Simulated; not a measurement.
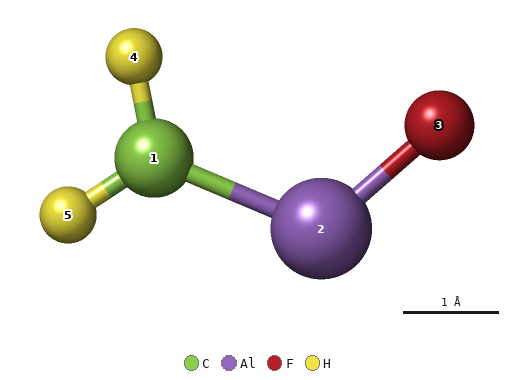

**Figure 1.** The starting structure (ball-and-stick view, seen on its broad side; atoms are numbered from 1 in the order of the input). Sticks mark near contacts.

## Run report: CH2AlF, geometry relaxation

- system: CH2AlF
- method: PBE0/def2-SVP, RKS

Figures and captions count atoms from 1; the log counts them from 0 in places.

The input
```yaml
crystal:
  periodic: [false, false, false]
  atoms:
    - {symbol: C, position_ang: [-0.686400, 1.587500, -0.820000]}
    - {symbol: Al, position_ang: [-0.112800, -0.228700, -0.596500]}
    - {symbol: F, position_ang: [-0.253200, -1.209400, -1.924700]}
    - {symbol: H, position_ang: [-1.086800, 1.989200, -1.748800]}
    - {symbol: H, position_ang: [-0.649000, 2.336800, -0.031000]}
basis:
  gaussian: {orbitals: def2-SVP}
hamiltonian: {xc: {name: PBE0}}
relax: {}
```

Launch command:
```bash
dft run input.yaml --threads 1 --pin off --max-ram 3480MiB --events-out events.jsonl --progress --plain --runs-dir runs
```

Output
```
The last accepted step is kept in runs//last_step.txt (removed where the run ends without a failure and the disk answers)
Functional definition: PBE0
  name "PBE0"
  parameter a = 0.25
  parameter kappa = 0.804
  parameter beta = 0.06672455060314922
  exchange = (1 - a)*pbe_x(kappa = kappa, mu = beta*pi^2/3) + a*exact_x
  correlation = pbe_c(beta = beta)
579 factors; integrals over basis functions are off by at most 3.0e-4 eV
mean field evaluation 1: about -10357.2414 eV, gradient 6.5e1 eV
mean field evaluation 2: about -10310.7024 eV, gradient 1.1e2 eV
mean field evaluation 4: about -10368.2926 eV, gradient 2.1e1 eV
mean field evaluation 8: about -10369.1969 eV, gradient 4.5e-2 eV
mean field evaluation 16: about -10369.2135 eV, gradient 1.3e0 eV
mean field evaluation 32: about -10369.2676 eV, gradient 2.6e-4 eV
mean field -10369.26810246 eV, -381.0635742232 hartree, gradient 2.4e-5 eV, S^2 0.000000; 2 other end points of the search recorded, 0 dependent functions left out
the calculation of the forces begins
reference -10369.26812707 eV, -381.0635751275 hartree; 15, 15 occupied and 41, 41 virtual orbitals, 579 factors
relax step   1: F+E_penalty+E_count = -10369.26810246 eV  Δ(F+E_penalty+E_count) = +0.000e0 eV  max|allowed force component| = 2.367e0 eV/Å  Δτ_max = 0.0000 Å  (108 SCF iters, accepted)
these checks for a lower state are left out or cut short: starts, cluster_reference, orbital_swaps, neighbouring_geometries, increment
579 factors; integrals over basis functions are off by at most 3.1e-4 eV
mean field -10369.92949925 eV, -381.0878801066 hartree, gradient 2.6e-5 eV, S^2 0.000000; 1 other end points of the search recorded, 0 dependent functions left out
the calculation of the forces begins
reference -10369.92952390 eV, -381.0878810128 hartree; 15, 15 occupied and 41, 41 virtual orbitals, 579 factors
relax step   2: F+E_penalty+E_count = -10369.92949925 eV  Δ(F+E_penalty+E_count) = -6.614e-1 eV  max|allowed force component| = 1.063e0 eV/Å  Δτ_max = 0.1968 Å  (39 SCF iters, accepted)
these checks for a lower state are left out or cut short: starts, cluster_reference, orbital_swaps, neighbouring_geometries, increment
579 factors; integrals over basis functions are off by at most 2.9e-4 eV
mean field -10370.23067231 eV, -381.0989480127 hartree, gradient 2.7e-5 eV, S^2 0.000000; 0 other end points of the search recorded, 0 dependent functions left out
the calculation of the forces begins
reference -10370.23069679 eV, -381.0989489123 hartree; 15, 15 occupied and 41, 41 virtual orbitals, 579 factors
relax step   3: F+E_penalty+E_count = -10370.23067231 eV  Δ(F+E_penalty+E_count) = -3.012e-1 eV  max|allowed force component| = 1.546e0 eV/Å  Δτ_max = 0.1946 Å  (30 SCF iters, accepted)
these checks for a lower state are left out or cut short: starts, cluster_reference, orbital_swaps, neighbouring_geometries, increment
579 factors; integrals over basis functions are off by at most 2.9e-4 eV
mean field -10370.34670089 eV, -381.1032119844 hartree, gradient 2.1e-5 eV, S^2 0.000000; 0 other end points of the search recorded, 0 dependent functions left out
the calculation of the forces begins
reference -10370.34672558 eV, -381.1032128915 hartree; 15, 15 occupied and 41, 41 virtual orbitals, 579 factors
relax step   4: F+E_penalty+E_count = -10370.34670089 eV  Δ(F+E_penalty+E_count) = -1.160e-1 eV  max|allowed force component| = 1.402e0 eV/Å  Δτ_max = 0.1820 Å  (30 SCF iters, accepted)
these checks for a lower state are left out or cut short: starts, cluster_reference, orbital_swaps, neighbouring_geometries, increment
579 factors; integrals over basis functions are off by at most 3.2e-4 eV
mean field -10370.50377166 eV, -381.1089842286 hartree, gradient 2.7e-5 eV, S^2 0.000000; 0 other end points of the search recorded, 0 dependent functions left out
the calculation of the forces begins
reference -10370.50379699 eV, -381.1089851595 hartree; 15, 15 occupied and 41, 41 virtual orbitals, 579 factors
relax step   5: F+E_penalty+E_count = -10370.50377166 eV  Δ(F+E_penalty+E_count) = -1.571e-1 eV  max|allowed force component| = 8.555e-1 eV/Å  Δτ_max = 0.1994 Å  (28 SCF iters, accepted)
these checks for a lower state are left out or cut short: starts, cluster_reference, orbital_swaps, neighbouring_geometries, increment
579 factors; integrals over basis functions are off by at most 3.7e-4 eV
mean field evaluation 64: about -10370.5271 eV, gradient 4.6e-1 eV
mean field -10370.52928019 eV, -381.1099216497 hartree, gradient 1.4e-5 eV, S^2 0.000000; 0 other end points of the search recorded, 0 dependent functions left out
the calculation of the forces begins
reference -10370.52930570 eV, -381.1099225871 hartree; 15, 15 occupied and 41, 41 virtual orbitals, 579 factors
relax step   6: F+E_penalty+E_count = -10370.52928019 eV  Δ(F+E_penalty+E_count) = -2.551e-2 eV  max|allowed force component| = 4.825e-1 eV/Å  Δτ_max = 0.1867 Å  (29 SCF iters, accepted)
these checks for a lower state are left out or cut short: starts, cluster_reference, orbital_swaps, neighbouring_geometries, increment
579 factors; integrals over basis functions are off by at most 3.7e-4 eV
mean field -10370.55336152 eV, -381.1108066224 hartree, gradient 8.0e-6 eV, S^2 0.000000; 0 other end points of the search recorded, 0 dependent functions left out
the calculation of the forces begins
reference -10370.55338664 eV, -381.1108075453 hartree; 15, 15 occupied and 41, 41 virtual orbitals, 579 factors
relax step   7: F+E_penalty+E_count = -10370.55336152 eV  Δ(F+E_penalty+E_count) = -2.408e-2 eV  max|allowed force component| = 1.244e-1 eV/Å  Δτ_max = 0.1157 Å  (29 SCF iters, accepted)
these checks for a lower state are left out or cut short: starts, cluster_reference, orbital_swaps, neighbouring_geometries, increment
579 factors; integrals over basis functions are off by at most 3.7e-4 eV
mean field -10370.55413934 eV, -381.1108352067 hartree, gradient 2.6e-5 eV, S^2 0.000000; 0 other end points of the search recorded, 0 dependent functions left out
the calculation of the forces begins
reference -10370.55416446 eV, -381.1108361300 hartree; 15, 15 occupied and 41, 41 virtual orbitals, 579 factors
relax step   8: F+E_penalty+E_count = -10370.55413934 eV  Δ(F+E_penalty+E_count) = -7.778e-4 eV  max|allowed force component| = 6.616e-2 eV/Å  Δτ_max = 0.0402 Å  (24 SCF iters, accepted)
these checks for a lower state are left out or cut short: starts, cluster_reference, orbital_swaps, neighbouring_geometries, increment
579 factors; integrals over basis functions are off by at most 3.7e-4 eV
mean field -10370.55488634 eV, -381.1108626584 hartree, gradient 1.5e-5 eV, S^2 0.000000; 0 other end points of the search recorded, 0 dependent functions left out
the calculation of the forces begins
reference -10370.55491146 eV, -381.1108635814 hartree; 15, 15 occupied and 41, 41 virtual orbitals, 579 factors
relax step   9: F+E_penalty+E_count = -10370.55488634 eV  Δ(F+E_penalty+E_count) = -7.470e-4 eV  max|allowed force component| = 1.779e-2 eV/Å  Δτ_max = 0.0167 Å  (25 SCF iters, accepted)
these checks for a lower state are left out or cut short: starts, cluster_reference, orbital_swaps, neighbouring_geometries, increment
579 factors; integrals over basis functions are off by at most 3.7e-4 eV
mean field -10370.55490499 eV, -381.1108633437 hartree, gradient 2.1e-5 eV, S^2 0.000000; 0 other end points of the search recorded, 0 dependent functions left out
the calculation of the forces begins
reference -10370.55493009 eV, -381.1108642662 hartree; 15, 15 occupied and 41, 41 virtual orbitals, 579 factors
relax step  10: F+E_penalty+E_count = -10370.55490499 eV  Δ(F+E_penalty+E_count) = -1.865e-5 eV  max|allowed force component| = 6.911e-3 eV/Å  Δτ_max = 0.0029 Å  (23 SCF iters, accepted)
579 factors; integrals over basis functions are off by at most 3.7e-4 eV
mean field evaluation 96: about -10369.2226 eV, gradient 1.8e1 eV
```

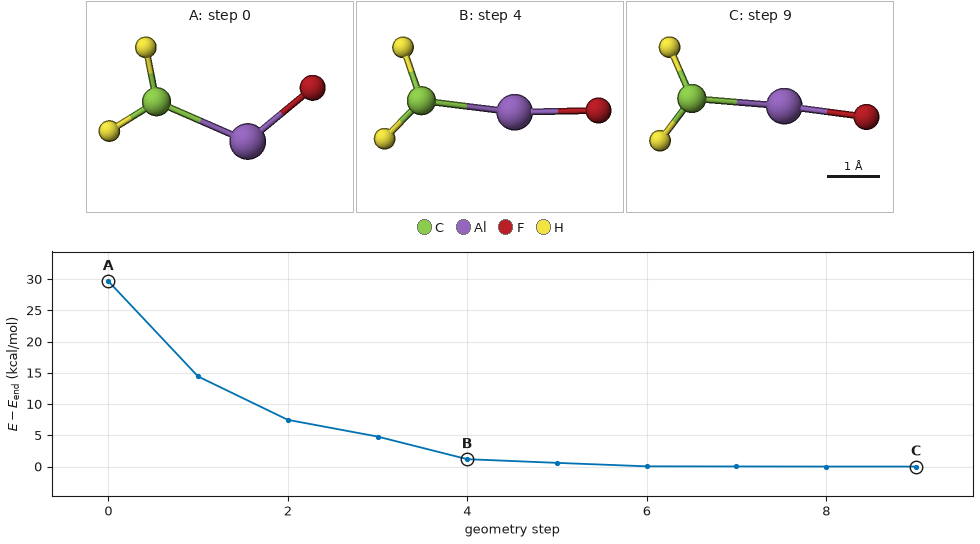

**Figure 2.** Frames of the relaxation (ball-and-stick view, seen at a tilt) above the curves, on which the letters mark them (the first geometry is step 0 here and step 1 in the log).

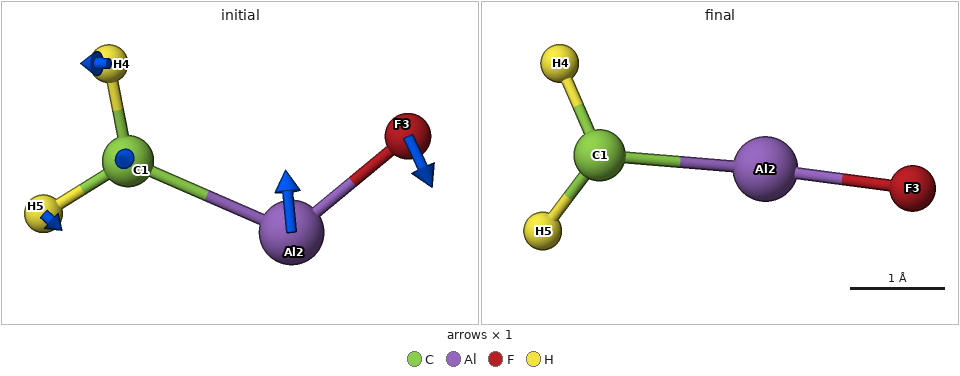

**Figure 3.** Before (left) and after (right) the relaxation, at one scale (ball-and-stick view, seen at a tilt). The blue arrows give the displacements, at true length. After 9 geometry steps the energy has fallen by 29.7 kcal/mol. The largest force component goes from 2.4 to 0.0069 eV/Å. The atom that moves furthest after the best rigid fit is Al2 (0.69 Å). By element the largest moves are Al 0.69 Å, F 0.62 Å, H 0.37 Å, C 0.26 Å. Distances before and after: C1–Al2 1.918 → 1.818 Å, C1–H4 1.088 → 1.102 Å. Among the angles that change: C1–Al2–F3 116.2° → 153.7°, Al2–C1–H4 124.0° → 114.6°. (Atoms are counted from 1 in the order of the input.)

```
mean field -10370.55490499 eV, -381.1108633437 hartree, gradient 2.1e-5 eV, S^2 0.000000; 1 other end points of the search recorded, 0 dependent functions left out
the calculation of the forces begins
reference -10370.55493009 eV, -381.1108642662 hartree; 15, 15 occupied and 41, 41 virtual orbitals, 579 factors
Total energy: -10370.55493009 eV, -381.1108642662 hartree
Atom 0 at    -0.555238     1.735644    -0.979599 Å, force    -0.005159     0.004592     0.004764 eV/Å
Atom 1 at    -0.522712    -0.078542    -1.099732 Å, force    -0.000925     0.003578     0.000850 eV/Å
Atom 2 at     0.128309    -1.525400    -1.580933 Å, force     0.000478    -0.000535    -0.000543 eV/Å
Atom 3 at    -1.397224     2.214812    -1.503779 Å, force     0.005325    -0.004079     0.001840 eV/Å
Atom 4 at    -0.441334     2.128887     0.043043 Å, force     0.000282    -0.003556    -0.006911 eV/Å
Dipole moment:    -0.178260    -0.137777     0.102336 e Å
```

Trajectory as extended XYZ (Å, eV, eV/Å), 10 frames, from step=1 to step=10
```
5
Properties=species:S:1:pos:R:3:forces:R:3 step=1 energy=-10369.26810
C    -0.6864    1.5875   -0.8200    2.3672  -0.3478   0.6772
Al   -0.1128   -0.2287   -0.5965   -1.9132   1.8603  -0.8269
F    -0.2532   -1.2094   -1.9247    0.6836  -0.6878  -0.0210
H    -1.0868    1.9892   -1.7488   -0.9998  -0.7301  -0.2608
H    -0.6490    2.3368   -0.0310   -0.1378  -0.0946   0.4315
5
Properties=species:S:1:pos:R:3:forces:R:3 step=2 energy=-10369.92950
C    -0.5046    1.6548   -0.8536    0.2124   0.5216  -0.0213
Al   -0.2420   -0.2017   -0.6274   -1.0101   0.7952  -1.0634
F    -0.1913   -1.2542   -1.9265    0.4626  -0.2513   0.4210
H    -1.1806    1.9393   -1.7231    0.1817  -0.7436   0.9656
H    -0.6697    2.3371    0.0097    0.1534  -0.3218  -0.3019
5
Properties=species:S:1:pos:R:3:forces:R:3 step=3 energy=-10370.23067
C    -0.4394    1.7047   -0.8780   -0.4207  -0.2121   0.0527
Al   -0.4219   -0.1727   -0.6958    0.0021   0.0893  -1.5461
F    -0.0683   -1.3157   -1.9104   -0.0688   0.4371   1.0747
H    -1.2471    1.9131   -1.6450    0.3453  -0.2349   0.5777
H    -0.6116    2.3460    0.0082    0.1421  -0.0794  -0.1591
5
Properties=species:S:1:pos:R:3:forces:R:3 step=4 energy=-10370.34670
C    -0.4635    1.7156   -0.9095   -0.4483  -0.2994   0.1996
Al   -0.5594   -0.1555   -0.8137    0.7925  -0.4986  -1.4023
F     0.0657   -1.4006   -1.8323   -0.6245   0.9553   1.1686
H    -1.3170    1.9920   -1.5843    0.2483   0.0124   0.2950
H    -0.5141    2.3239    0.0188    0.0320  -0.1696  -0.2610
5
Properties=species:S:1:pos:R:3:forces:R:3 step=5 energy=-10370.50377
C    -0.5219    1.7397   -0.9461   -0.2043  -0.1226   0.0516
Al   -0.4798   -0.1085   -0.9904    0.1664  -0.3046  -0.5483
F     0.0849   -1.5425   -1.6951   -0.2686   0.8555   0.5075
H    -1.3725    2.1543   -1.5345    0.2023  -0.2436   0.1219
H    -0.4988    2.2324    0.0451    0.1042  -0.1846  -0.1326
5
Properties=species:S:1:pos:R:3:forces:R:3 step=6 energy=-10370.52928
C    -0.5538    1.7274   -0.9745   -0.0684  -0.3103  -0.3193
Al   -0.6133   -0.0980   -1.1205    0.0949   0.4825   0.2397
F     0.1728   -1.4775   -1.5583    0.0767  -0.4029  -0.1469
H    -1.3899    2.2071   -1.5083    0.0200   0.1727   0.1088
H    -0.4039    2.1165    0.0407   -0.1231   0.0579   0.1178
5
Properties=species:S:1:pos:R:3:forces:R:3 step=7 energy=-10370.55336
C    -0.5519    1.7393   -0.9839    0.0216   0.0204   0.1244
Al   -0.5049   -0.0760   -1.0869   -0.0297  -0.0672  -0.0810
F     0.1179   -1.5310   -1.5894   -0.0051   0.0794   0.0429
H    -1.3984    2.2137   -1.5042   -0.0136  -0.0293  -0.0259
H    -0.4509    2.1294    0.0434    0.0268  -0.0033  -0.0605
5
Properties=species:S:1:pos:R:3:forces:R:3 step=8 energy=-10370.55414
C    -0.5600    1.7309   -0.9787   -0.0196   0.0356  -0.0662
Al   -0.5400   -0.0811   -1.1057    0.0473  -0.0379   0.0190
F     0.1397   -1.5191   -1.5742   -0.0230  -0.0094  -0.0075
H    -1.3960    2.2205   -1.5032    0.0144   0.0057   0.0221
H    -0.4319    2.1242    0.0409   -0.0190   0.0061   0.0326
5
Properties=species:S:1:pos:R:3:forces:R:3 step=9 energy=-10370.55489
C    -0.5553    1.7351   -0.9802   -0.0004  -0.0018   0.0075
Al   -0.5250   -0.0797   -1.0984   -0.0011   0.0178  -0.0009
F     0.1298   -1.5241   -1.5812    0.0020  -0.0111  -0.0015
H    -1.3967    2.2158   -1.5034   -0.0023  -0.0031  -0.0039
H    -0.4409    2.1283    0.0422    0.0019  -0.0018  -0.0012
5
Properties=species:S:1:pos:R:3:forces:R:3 step=10 energy=-10370.55491
C    -0.5552    1.7356   -0.9796   -0.0052   0.0046   0.0048
Al   -0.5227   -0.0785   -1.0997   -0.0009   0.0036   0.0008
F     0.1283   -1.5254   -1.5809    0.0005  -0.0005  -0.0005
H    -1.3972    2.2148   -1.5038    0.0053  -0.0041   0.0018
H    -0.4413    2.1289    0.0430    0.0003  -0.0036  -0.0069
```

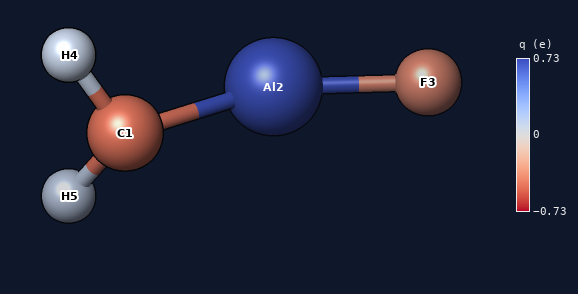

**Figure 4.** Mulliken charges, as the colour of each atom (ball-and-stick view, seen at a tilt; atoms are numbered from 1 in the order of the input). By element: C −0.48, Al +0.69, F −0.39 and H +0.09 e.

Summary

| quantity | value |
| --- | --- |
| outcome | converged |
| total energy | −381.110864 hartree |
| basis functions | 56 |
| largest force | 0.008 eV/Å |
| SCF solution under orbital rotations | stable |
| dipole moment | 1.19 D |
| hardware | 1 thread of Arm Neoverse V1, 24 GiB of memory available, shared host |
| wall time | 18 s |
| peak memory | 0.12 GiB |
